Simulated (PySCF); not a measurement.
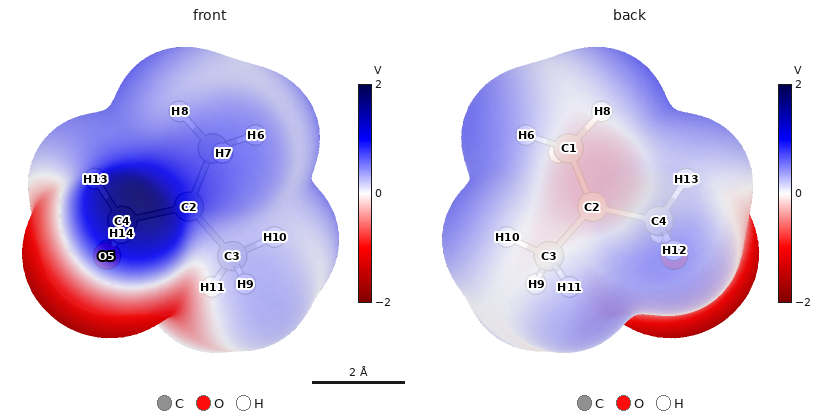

Figure 1: C4H9O (SMILES C[C](C)CO) (doublet). The electrostatic potential painted on the density surface at 0.001 e/bohr³, seen from the front and from behind; the colour scale runs from red (negative) to blue (positive).

Geometry: GFN2-xTB.

Computed with UKS B3LYP, pcH-1 on C H O, non-relativistic, mean-field spin-orbit, GIAO in PySCF 2.14.0, density-fitted response routines.

```yaml
atoms:
  - { symbol: C, position_ang: [-0.3530, 1.4390, -0.4030] }
  - { symbol: C, position_ang: [0.1668, 0.0553, -0.2543] }
  - { symbol: C, position_ang: [1.5485, -0.1596, 0.2416] }
  - { symbol: C, position_ang: [-0.7779, -1.0924, -0.2877] }
  - { symbol: O, position_ang: [-1.2584, -1.4634, 1.0089] }
  - { symbol: H, position_ang: [0.4264, 2.1071, -0.7680] }
  - { symbol: H, position_ang: [-0.7016, 1.8512, 0.5536] }
  - { symbol: H, position_ang: [-1.1954, 1.4678, -1.0938] }
  - { symbol: H, position_ang: [1.5923, -0.1167, 1.3369] }
  - { symbol: H, position_ang: [2.2231, 0.6067, -0.1383] }
  - { symbol: H, position_ang: [1.9167, -1.1411, -0.0526] }
  - { symbol: H, position_ang: [-0.2855, -1.9978, -0.6540] }
  - { symbol: H, position_ang: [-1.6360, -0.8671, -0.9379] }
  - { symbol: H, position_ang: [-1.6667, -0.6895, 1.4115] }
```

Which sites attract a positive test charge, and which a negative one?

A positive charge is drawn to the negative regions and a negative charge to the positive ones. The most negative region (about −1.6 V) lies over O5, the most positive (about +1.7 V) over H14. O5 is a likely acceptor of a hydrogen bond.

The PySCF run behind this (14 atoms in its input) took 96 s (wall time) on one thread (processor not recorded).
